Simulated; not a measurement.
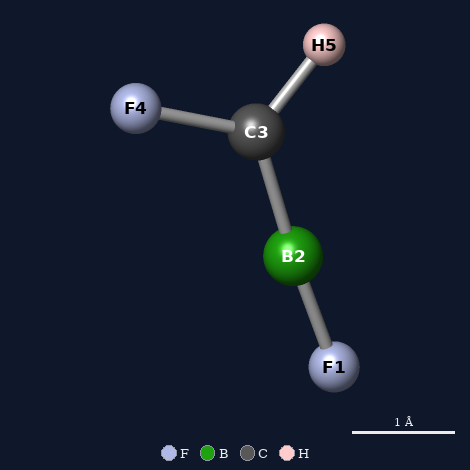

Orthographic view with a scale bar. The geometry was computed by an optimisation with PBE0-D4/def2-TZVP. No frequency run is at hand to confirm it as a minimum.

Give an XYZ file in the frame of the picture: x to the right, y up, z towards the viewer, origin at the mean of the atomic positions.

```xyz
5
CHBF2
F    0.64  -1.82  -0.90
B    0.24  -0.73  -0.35
C   -0.12   0.49   0.22
F   -1.30   0.72   0.84
H    0.54   1.34   0.19
```

The PBE0-D4/def2-TZVP run behind this (5 atoms in its input) needed 11 s (wall time) on 2 threads of Intel Xeon Platinum 8488C. The host was shared, and the program was a development build.
